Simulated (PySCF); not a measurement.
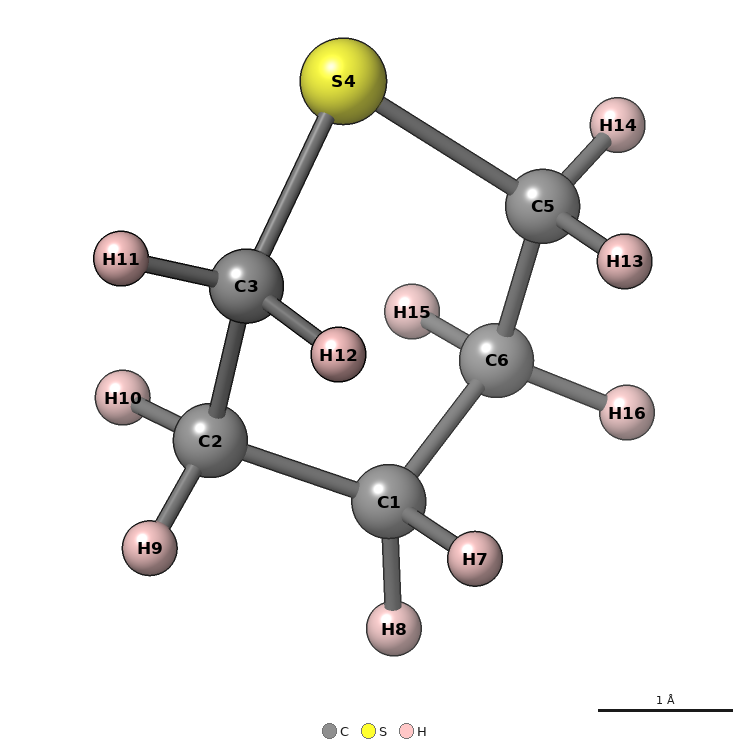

Orthographic view. Depth is shown by fading: the farther an atom, the more it takes the colour of the background. Geometry: a frame of a GFN2-xTB molecular-dynamics simulation, not a minimum.

Write a MOL file (V2000) with the atoms in numerical order, bonds sorted by atom number with the orders drawn, and coordinates in the frame of the picture: x right, y up, z towards the viewer, origin at the mean position.

```
C5H10S
                    3D

 16 16  0  0  0  0  0  0  0  0999 V2000
    0.0500   -1.0700   -0.2500 C   0  0  0  0  0  0  0  0  0  0  0  0
   -1.2800   -0.6100    0.2000 C   0  0  0  0  0  0  0  0  0  0  0  0
   -1.0100    0.5400    1.1800 C   0  0  0  0  0  0  0  0  0  0  0  0
   -0.2900    2.0700    0.4500 S   0  0  0  0  0  0  0  0  0  0  0  0
    1.2000    1.1300   -0.2100 C   0  0  0  0  0  0  0  0  0  0  0  0
    0.8600   -0.0200   -1.0600 C   0  0  0  0  0  0  0  0  0  0  0  0
    0.7000   -1.5000    0.6400 H   0  0  0  0  0  0  0  0  0  0  0  0
    0.0900   -2.0200   -0.8600 H   0  0  0  0  0  0  0  0  0  0  0  0
   -1.7300   -1.4200    0.6300 H   0  0  0  0  0  0  0  0  0  0  0  0
   -1.9400   -0.2900   -0.6900 H   0  0  0  0  0  0  0  0  0  0  0  0
   -1.9500    0.7400    1.6600 H   0  0  0  0  0  0  0  0  0  0  0  0
   -0.3200    0.0300    1.9100 H   0  0  0  0  0  0  0  0  0  0  0  0
    1.8100    0.7200    0.6100 H   0  0  0  0  0  0  0  0  0  0  0  0
    1.7600    1.7400   -0.9400 H   0  0  0  0  0  0  0  0  0  0  0  0
    0.2300    0.3500   -1.8600 H   0  0  0  0  0  0  0  0  0  0  0  0
    1.8300   -0.4000   -1.4200 H   0  0  0  0  0  0  0  0  0  0  0  0
  1  2  1  0
  1  6  1  0
  1  7  1  0
  1  8  1  0
  2  3  1  0
  2  9  1  0
  2 10  1  0
  3  4  1  0
  3 11  1  0
  3 12  1  0
  4  5  1  0
  5  6  1  0
  5 13  1  0
  5 14  1  0
  6 15  1  0
  6 16  1  0
M  END
```

The PBE0/pcSseg-1 NMR shielding run behind this (16 atoms in its input) took 50 s of wall time on one thread (processor not recorded).
